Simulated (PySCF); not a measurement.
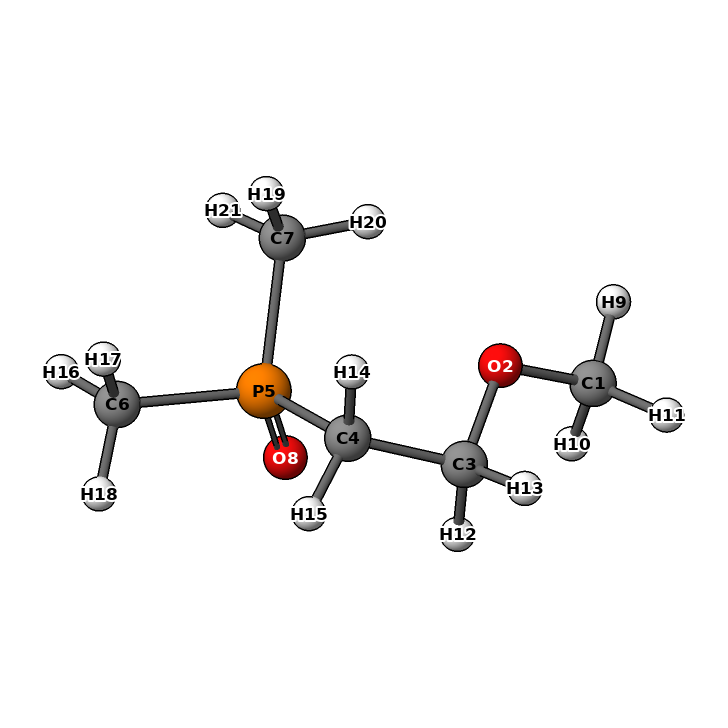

The questions are on isotropic NMR shieldings of the O atoms. Computed geometry: GFN2-xTB optimisation. No frequency run is at hand to confirm it as a minimum. Properties computed with GIAO PBE0/pcSseg-1 NMR shielding, non-relativistic, gas phase (PySCF 2.14.0).

List the isotropic NMR shieldings of the O atoms.

```csv
atom,σ (ppm)
O2,308.1
O8,244.8
```

The geometry is semi-empirical. Around P such bond lengths and angles can be off by a tenth of an ångström or more and by several degrees, and values that hang on the shape move with them.

Cost: the PBE0/pcSseg-1 NMR shielding run behind this (21 atoms in its input) took 19 s on one thread of AMD EPYC 9R45, with a peak memory of 1 GiB. The host was shared with other jobs, which can slow a run.
